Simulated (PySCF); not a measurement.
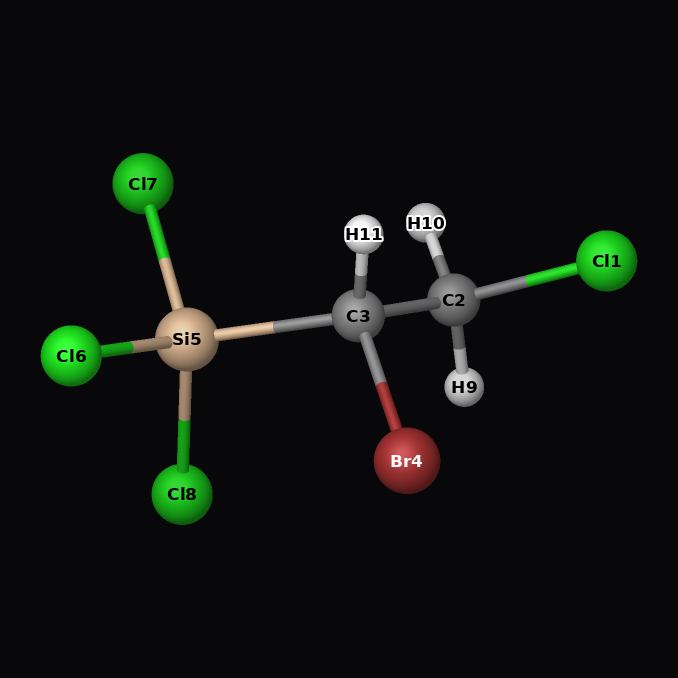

The geometry was computed by an optimisation with GFN2-xTB. No frequency run is at hand to confirm it as a minimum. Properties computed with B3LYP/pcJ-1 (pcSseg-1 on Br) indirect spin-spin coupling, non-relativistic, gas phase (PySCF 2.14.0). Isotopes: 13C, 1H, 29Si.

Give the spin–spin coupling constants of these pairs, with the number of bonds between them: C3/Si5, C2/Si5, Si5/H11, Si5/H9, Si5/H10.

```tsv
pair	bonds apart	J (Hz)
C3, Si5	1	−86.5
C2, Si5	2	−7.2
Si5, H11	2	0.9
Si5, H9	3	−2.0
Si5, H10	3	−2.5
```

The geometry is semi-empirical. Around Br, Si such bond lengths and angles can be off by a tenth of an ångström or more and by several degrees, and values that hang on the shape move with them.

The PySCF run behind this (11 atoms in its input) took 2.8 min on one thread of Arm Neoverse N1, with a peak memory of 1.3 GiB. The host was shared with other jobs, which can slow a run.
